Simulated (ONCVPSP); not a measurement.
# Pseudopotential generation, with input and output: Tb

System: terbium (Tb, Z = 65), core [Kr] 4d10, reference valence 4f9 5s2 5p6 6s1 6p1, valence charge 19.
Method: ONCV potential, PBEsol, scalar-relativistic, made with ONCVPSP 4.0.1.

Input file:
```
# ATOM AND REFERENCE CONFIGURATION
# atsym  z   nc   nv     iexc    psfile
  Tb 65.00    9    5  -116133      upf
#
#   n    l    f
    1    0    2.00
    2    0    2.00
    2    1    6.00
    3    0    2.00
    3    1    6.00
    3    2   10.00
    4    0    2.00
    4    1    6.00
    4    2   10.00
    4    3    9.00
    5    0    2.00
    5    1    6.00
    6    0    1.00
    6    1    1.00
#
# PSEUDOPOTENTIAL AND OPTIMIZATION
# lmax
    3
#
#   l,   rc,      ep,       ncon, nbas, qcut
    0    2.10    0.00    5    9    7.30
    1    2.30    0.00    4    7    4.90
    2    1.95    0.04    4    7    4.90
    3    0.95    0.00    4    8   18.20
#
# LOCAL POTENTIAL
# lloc, lpopt,  rc(5),   dvloc0
    4    5    0.65    6.00
#
# VANDERBILT-KLEINMAN-BYLANDER PROJECTORs
# l, nproj, debl
    0    2    1.10
    1    3    2.90
    2    2    1.40
    3    1    0.90
#
# MODEL CORE CHARGE
# icmod, fcfact, rcfact
    3    2.50    1.30
#
# LOG DERIVATIVE ANALYSIS
# epsh1, epsh2, depsh
   -3.00    5.00    0.02
#
# OUTPUT GRID
# rlmax, drl
    6.00    0.01
#
# TEST CONFIGURATIONS
# ncnf
    4
# nvcnf
#   n    l    f
    5
    4    3    9.00
    5    0    2.00
    5    1    6.00
    6    0    2.00
    6    1    0.00
#
    5
    4    3    9.00
    5    0    2.00
    5    1    6.00
    6    0    1.00
    6    1    0.00
#
    5
    4    3    9.00
    5    0    2.00
    5    1    6.00
    6    0    0.00
    6    1    0.00
#
    5
    4    3    9.00
    5    0    2.00
    5    1    6.00
    6    0    0.00
    6    1    2.00
#
```

Hardware: 1 CPU thread, shared host.

Run as:
```bash
oncvpsp.x < Tb.dat > Tb.out
```

Log (extracts):
```
ONCVPSP  (Optimized Norm-Conservinng Vanderbilt PSeudopotential)
scalar-relativistic version 4.0.1

ONCVPSP  (Optimized Norm-Conservinng Vanderbilt PSeudopotential)
scalar-relativistic version 4.0.1 03/01/2019

While it is not required under the terms of the GNU GPL, it is
suggested that you cite D. R. Hamann, Phys. Rev. B 88, 085117 (2013)
in any publication utilizing these pseudopotentials.

LXC   Exchange
LXC     Perdew, Burke & Ernzerhof SOL (GGA)
LXC   Correlation
LXC     Perdew, Burke & Ernzerhof SOL (GGA)

sratom123: lschfb convergence ERROR n,l,iter=   4   3   4
```

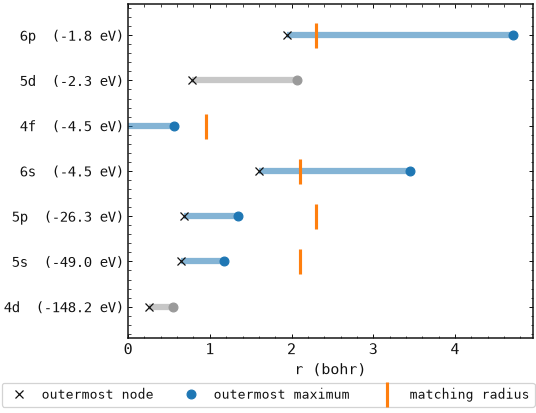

Fig. 1: Outer shells of the all-electron reference atom: each bar runs from the outermost node (or the nucleus) to the outermost maximum of u(r); the tick is the radius chosen for the pseudo-wave. Shells without a tick have no pseudo-wave of their own. Levels, nodes and maxima are from ld1.x, scalar-relativistic.

- Radii against the shells: 5s: 2.10 bohr, outside the maximum; 5p: 2.30 bohr, outside the maximum; 6s: 2.10 bohr, between node and maximum; 4f: 0.95 bohr, outside the maximum; 6p: 2.30 bohr, between node and maximum.

What the run reported:

- outcome: refused by the program

What went wrong:

The generator stopped with the message “sratom123: lschfb convergence ERROR n,l,iter= 4 3 4”. In words: the all-electron bound-state solver failed for one shell.

Cost: the ONCVPSP run behind this lasted 0.05 s of wall time on one thread (processor not recorded).
